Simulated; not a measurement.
# Quasiparticle gap of MgI2/MgI2 (1T bilayer), part 2 of 2

How far does one-shot GW move the PBE gap of MgI2/MgI2 (1T bilayer)?

PBE, then G0W0 on it, plane waves, PAW. Known limits of the many-body steps: not at the basis limit; coarse mesh for a sheet; no spin-orbit coupling.

So far. Step 3 (The PBE band structure): The gap is indirect, with the least direct gap 0.43 eV higher.

## Step 4: G0W0 on the 3×3×1 mesh

G0W0 replaces the xc potential by the self-energy, built once from these orbitals. Only a window of levels is corrected, while the sums run over the empty bands that the input names.

This step: G0W0 on PBE, plane waves, PAW.

The input, input.yaml:

```yaml
crystal:
  lattice:
    - [4.1273425794, 0.0, 0.0]
    - [-2.0636712897, 3.5743835239, 0.0]
    - [0.0, 0.0, 44.9]
  atoms:
    - { symbol: Mg, position: [0.0, 0.0, 0.4164287295] }
    - { symbol: I, position: [0.3333333333, 0.6666666667, 0.4538628034] }
    - { symbol: I, position: [0.6666666667, 0.3333333333, 0.3789632776] }
    - { symbol: Mg, position: [0.0, 0.0, 0.5835712705] }
    - { symbol: I, position: [0.6666666667, 0.3333333333, 0.6210367224] }
    - { symbol: I, position: [0.3333333333, 0.6666666667, 0.5461371966] }
  periodic: [true, true, false]
kpoints:
  mp_grid: { grid: [3, 3, 1] }
hamiltonian:
  xc: pbe
scf:
  occupations: { method: fixed }
  convergence: { dr2_threshold: 1.0e-10 }
gw:
  n_empty_bands: 976
  ecut_chi: 75.0
  qp_bands: [v2, c2]
  qp_kpoints: band_edges
  screening: { model: contour_deformation }
```

Launch:

```sh
> dft run input.yaml --threads 4 --pin off --max-ram 17510MiB --backend cpu --events-out ev --progress --plain --runs-dir out
```

Numbers of over 12 decimals in the logs are rounded to 6 here.

Output:

```text
[...]
Crystal: 6 atoms, lattice volume = 662.396 Å³
Basis set: ecut = 420 eV, 12787 PW (Γ)
Bands: 53, of which v1, the nominal top of the filled ones, is band 44 counted from 1 (43 counted from 0)
Symmetry: 12 space group operations
[...]
k-points: 3 of 9 (time reversal used)
[...]
SCF iter   1: F=—  HF=-33905.295247 eV  |F-HF|=—  |Δ(HF+E_count)|=         —  Δρ=5.16e-4  dr2=3.76e-3  ethr=1.77e-3  ⟨swp⟩=8.3  Hψ=744  notcnv=0  defer=21
[...]
SCF iter  10: F=-33905.293042 eV  HF=-33905.293042 eV  |F-HF|=4.37e-11  |Δ(HF+E_count)|=  7.20e-10  Δρ=4.39e-8  dr2=1.12e-11  ethr=1.00e-12  ⟨swp⟩=37.3  Hψ=1202  notcnv=0
SCF 1 converged in 10 iterations: F = -33905.293042 eV  dr2 = 1.12e-11
[...]
G₀W₀ screening: q 1/3
[... further progress lines ...]
[...]
SCF converged after 10 iterations
Free energy (F): -33905.293042 eV
[...]
Internal energy: -33905.293042 eV  (E = F + TS)
E sigma→0 (E₀):  -33905.293042 eV
Fermi energy:    -6.294357 eV
[...]
--- Band table (eV) ---
  k-point 0: bands = [... 40 lower, -6.3279, -6.3279, -6.2944, -6.2944, -2.3567, -1.9685 (-1.9685°), -1.4101 (-1.4101°), -1.3215 (-1.3215°), ... 5 higher]
  k-point 1: bands = [... 40 lower, -7.1270, -6.7380, -6.6845, -6.6416, -2.3107, -2.1706, -1.0051, -0.6616 (-0.6616°), ... 5 higher]
  k-point 2: bands = [... 40 lower, -7.4083, -7.1643, -7.1125, -6.8762, -2.0515, -1.7869, -0.2922, -0.1381, ... 5 higher]
  ° read free of the cell's end (the report's vacuum.weakly_bound_levels)
--- G₀W₀: contour deformation, 6 samples at zero and on the imaginary axis and 1 off it, 9 q-points, 976 empty bands' worth ---
  eigenvalues of the whole cell's RPA ε∞ on this k-mesh (on a slab, of 1 + 4πα/V) = 1.2233, 2.2766, 2.2766; static W/v taken at q = 0 is 0.516623
  bands read: the sum over 1020 bands ends inside a degenerate multiplet in 1 slot, whose members it reads at an even weight; the widest, k=0: bands 1020 to 1021 (counted from 1) at 1/2 each
  gw.qp_kpoints: band_edges: 3 of 3 stored k-points solved, in 1 pass; an edge of the gap read off the rows below is read off those points alone
    ik  band        ε_KS         Σx   Σc(E_QP)       V_xc       Z   E_QP_lin       E_QP  E_QP is
     0    43     -6.2944   -17.9488     1.7507   -15.0760  0.7867    -7.4364    -7.4164  root
     0    44     -6.2944   -17.9488     1.7507   -15.0760  0.7867    -7.4364    -7.4164  root
     0    45     -2.3567    -6.5158    -3.3412   -10.5067  0.8197    -1.7016    -1.7070  root
     0    46     -1.9685    -6.7251    -3.4404   -10.9442  0.8147    -1.1813    -1.1898  root
     1    43     -6.6845   -17.5542     1.8165   -14.5790  0.7837    -7.8658    -7.8431  root
     1    44     -6.6416   -17.6037     1.8030   -14.6555  0.7843    -7.8086    -7.7867  root
     1    45     -2.3107    -6.2779    -3.4316   -10.4130  0.8074    -1.6005    -1.6071  root
     1    46     -2.1706    -6.3845    -3.5017   -10.6313  0.8051    -1.4178    -1.4255  root
     2    43     -7.1125   -17.0109     1.8322   -13.9895  0.7817    -8.3267    -8.3016  root
     2    44     -6.8762   -17.1687     1.7578   -14.3125  0.7851    -7.9941    -7.9745  root
     2    45     -2.0515    -6.6012    -3.3508   -10.6491  0.8072    -1.3478    -1.3543  root
     2    46     -1.7869    -7.1485    -3.4558   -11.3956  0.8025    -0.9866    -0.9955  root
```

Wall time 13 min (4 threads of Arm Neoverse V1, shared host); peak memory 13 GiB.

Numbers from this step:

| Item | Value |
| --- | --- |
| bands summed | 1020 |
| plane waves in the screening matrix | 933 |
| q-points in the mesh | 9 |
| G0W0 gap on the mesh | 5.709 eV |
| k of the valence top | 0, 0, 0 |
| k of the conduction bottom | 0, 0, 0 |
| starting gap on the mesh | 3.938 eV |
| Z at the valence top | 0.7867 |
| Z at the conduction bottom | 0.8197 |
| least direct G0W0 gap on the computed points | 5.709 eV |

The gap on the mesh goes from 3.94 eV to 5.71 eV, a correction of +1.77 eV. Between the two edge states, bare exchange in place of the xc potential would open the gap by 6.86 eV, and correlation takes back 5.09 eV. The start differs from the 3.52 eV found before because this mesh misses an edge.

Limits: finite bands, cutoff and mesh; coarse mesh for a sheet; no spin-orbit coupling. v1 is the top filled band, c1 the lowest empty one. The levels before and after the correction (eV, zero at the valence-band top of each column):

```tsv
	conduction bottom	valence top
Kohn-Sham	3.94	0.00
G0W0	5.71	0.00
```

```tsv
	level	occupation	energy (eV)
Kohn-Sham	Γ v2-v1	2	0.000
Kohn-Sham	Γ c1	0	3.938
Kohn-Sham	Γ c2	0	4.326
G0W0	Γ v2-v1	2	0.000
G0W0	Γ c1	0	5.709
G0W0	Γ c2	0	6.227
```

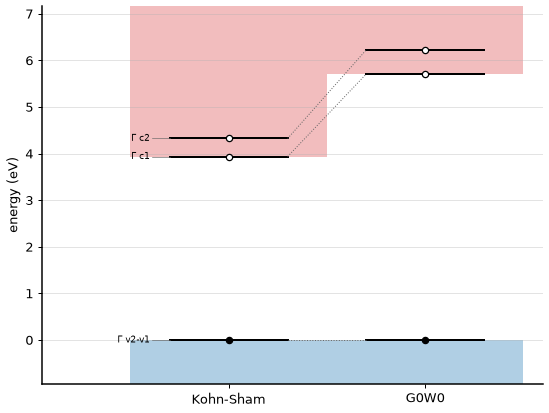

Levels before and after the correction. Shaded: valence and conduction bands. Filled marks are occupied levels, open marks empty ones.

The parts of the quasiparticle energy at the two band edges (eV; QP = start + Σx + Σc − Vxc):

```tsv
run	edge	start	Σx	Σc	Vxc	Z	QP
G0W0	valence top	-6.29	-17.95	1.75	-15.08	0.79	-7.42
G0W0	conduction bottom	-2.36	-6.52	-3.34	-10.51	0.82	-1.71
```

## Step 5: What spin-orbit coupling does to the gap

Spin-orbit coupling can split or shift the edges; a non-collinear run measures by how much.

This step: DFT, PBE with spin-orbit coupling, plane waves, PAW.

input.yaml, the sections that differ from step 4:

```yaml
kpoints:
  mp_grid: { grid: [6, 6, 1] }
  band_path:
    path: [[0.0, 0.0, 0.0], [0.5, 0.0, 0.0], [0.3333333333, 0.3333333333, 0.0]]
    npoints: 1
scf:
  occupations: { method: fixed }
  n_extra_bands: 12
magnetization:
  noncollinear: true
  spin_orbit: true
output:
  eigenvalues: true
  forces: true
  stress: true
# crystal, hamiltonian: as in step 4
# gw: removed
```

Output:

```text
[...]
non-collinear run that drives no moment, with spin-orbit: no starting moment large enough to seed its density (crystal.atoms[].spin), no starting occupations that ask for one, no magnetisation constraint and no magnetic field, so the semilocal B_xc is pinned to zero
Crystal: 6 atoms, lattice volume = 662.396 Å³
Basis set: ecut = 420 eV, 12787 PW (Γ), exchange–correlation on 60×60×640 points (8 copies of the dense FFT grid, shifted against one another)
Bands: 100, of which v1, the nominal top of the filled ones, is band 88 counted from 1 (87 counted from 0)
Symmetry: 12 space group operations + 12 with time reversal
[...]
k-points: 7 of 36 (time reversal used)
Projection manifold: j_resolved (fully-relativistic pseudo-atomic orbitals)
[...]
SCF iter   1: F=—  HF=-33918.070361 eV  |F-HF|=—  |Δ(HF+E_count)|=         —  Δρ=9.27e-3  dr2=1.07e0  dr2_m=0.00e0 (ungated)  ethr=1.24e-3  |M|=0.00e0 ∫|m|=0.00e0 μB  |m|>n=0.0e0 m-floor=0.0e0 τ_xc=0.0e0  β_m=0.30  ⟨swp⟩=2.0  Hψ=3908  notcnv=0  defer=56
[...]
spin=Noncollinear: Resta preconditioning applied to the charge; magnetization (m_x, m_y, m_z) channels mix plain (no charge-response kernel on spin).
SCF iter   2: F=—  HF=-33917.867429 eV  |F-HF|=—  |Δ(HF+E_count)|=   2.03e-1  Δρ=6.29e-3  dr2=4.15e-1  dr2_m=0.00e0 (ungated)  ethr=1.21e-3  |M|=0.00e0 ∫|m|=0.00e0 μB  |m|>n=0.0e0 m-floor=0.0e0 τ_xc=0.0e0  β_m=0.55  ⟨swp⟩=3.1  Hψ=696  notcnv=0  defer=56
[...]
site 1: m = (+0.0000, +0.0000, +0.0000) μB, |m| = 0.0000 μB  (R = 1.20 Å)
  site 2: m = (+0.0000, +0.0000, +0.0000) μB, |m| = 0.0000 μB  (R = 1.20 Å)
  site 3: m = (+0.0000, +0.0000, +0.0000) μB, |m| = 0.0000 μB  (R = 1.20 Å)
  site 4: m = (+0.0000, +0.0000, +0.0000) μB, |m| = 0.0000 μB  (R = 1.20 Å)
  site 5: m = (+0.0000, +0.0000, +0.0000) μB, |m| = 0.0000 μB  (R = 1.20 Å)
Free energy (F): -33917.802820 eV
[...]
Internal energy: -33917.802820 eV  (E = F + TS)
E sigma→0 (E₀):  -33917.802820 eV
Fermi energy:    -5.960502 eV
[...]
--- Forces (eV/Å), atoms counted from 1 ---
  atom   1  Mg     0.00000000     0.00000000    -0.01786783
  atom   2  I     -0.00000000     0.00000000     0.02570235
  atom   3  I      0.00000000    -0.00000000    -0.10444887
  atom   4  Mg    -0.00000000     0.00000000     0.01786783
  atom   5  I      0.00000000    -0.00000000     0.10444887
  atom   6  I     -0.00000000     0.00000000    -0.02570235
  max |Σ_I F_I| component: 1.39e-17 eV/Å
--- 2D stress c σ (N/m, compression-positive) ---
        1.917321       0.000000       0.000000
       -0.000000       1.917321       0.000000
        0.000000       0.000000       0.000000
  P = ½ c Tr σ = 1.9173 N/m
--- Band table (eV; the first three rows and the last of 7) ---
  k-point 0: bands = [... 84 lower, -5.9962, -5.9962, -5.9605, -5.9605, -2.3631, -2.3631, -1.9749 (-1.9749°), -1.9749 (-1.9749°), ... 8 higher]
  k-point 1: bands = [... 84 lower, -6.2785, -6.2785, -6.2302, -6.2302, -1.6641 (-1.6640°), -1.6641 (-1.6640°), -1.4498 (-1.4498°), -1.4498 (-1.4498°), ... 8 higher]
  k-point 2: bands = [... 84 lower, -6.5247, -6.5247, -6.4194, -6.4194, -2.3129, -2.3129, -2.1738, -2.1738, ... 8 higher]
  k-point 6: bands = [... 84 lower, -7.0688, -7.0108, -6.9249, -6.7967, -2.0668, -2.0521, -1.8054, -1.7910, ... 8 higher]
  ° read free of the cell's end (the report's vacuum.weakly_bound_levels)
[key lines of the parts left out:]
SCF converged after 9 iterations
Magnetization: |M| = 0.0000 μB,  M = (+0.0000, +0.0000, +0.0000) μB
```

The job ended after 89 s (4 threads; peak memory 4.2 GiB; 5.9 min of CPU time).

Numbers from this step:

```yaml
gap: 3.168 eV
valence_top_at: Γ
conduction_bottom_at: M
least_direct_gap: 3.597 eV
cell_height: 44.90 Å
thickness_between_outer_atoms: 10.87 Å
ionisation_potential_top_face: 5.960 eV
electron_affinity_top_face: 2.792 eV
```

The gap stands −0.36 eV against PBE.

With spin-orbit coupling the PBE gap goes from 3.524 eV to 3.168 eV, a change of −0.356 eV, read at the same corners and edge points and on the mesh. Added to the G0W0 gap, 5.709 eV, it gives 5.354 eV.

## Step 6: Summary of results

| Quantity | Value |
| --- | --- |
| PBE gap | 3.52 eV, indirect |
| G0W0 gap on the mesh | 5.71 eV, from k = Γ to k = Γ |
| with the spin-orbit change | 5.35 eV |
| GW settings | 3×3×1 mesh, 976 empty bands, screening to 75 eV |
| known limits | not at the basis limit; coarse mesh for a sheet |

**Reading.** The starting gap on the GW mesh lies 0.41 eV above that of the first step, which used other files or more points, so the gap over the zone is lower by roughly that much. G0W0 changes the gap by +1.77 eV, from 3.94 eV to 5.71 eV on the mesh: the valence edge shifts by −1.12 eV and the conduction edge by +0.65 eV on the run's own scale; in a sheet such absolute shifts are far from their band limit. Z is 0.79 and 0.82 at the edges, as usual for well-defined quasiparticles. The GW step took 13 min, about 37 times the 22 s of the PBE step. The run is at finite bands, cutoff and mesh; with a second rung (438 bands and 41 eV gave 5.51 eV, 1020 bands and 75 eV 5.71 eV), a line in one over the bands estimates the limit at 5.86 eV on this mesh. The mesh in the plane is coarse for a sheet; gap and any exciton binding can still move on denser ones.

[Paths, hosts, dates, memory and timing lines, banners, echoed tables and standing remarks are left out of the program output.]

[Logs are printed without paths, hosts, clocks, repeated set-up lines and the standing remarks that a program may print on its own settings, such as how far it seeks lower states.]

[Runs of the session that timed out or met a known fault of the program may be left out.]

[Cells called generated may have been cut or substituted from an entry of the Crystallography Open Database or the Materials Project.]

[Hosts, paths, dates, database ids (printed as entryN), source tags and the programs' standing remarks are cut or masked in the printed files.]
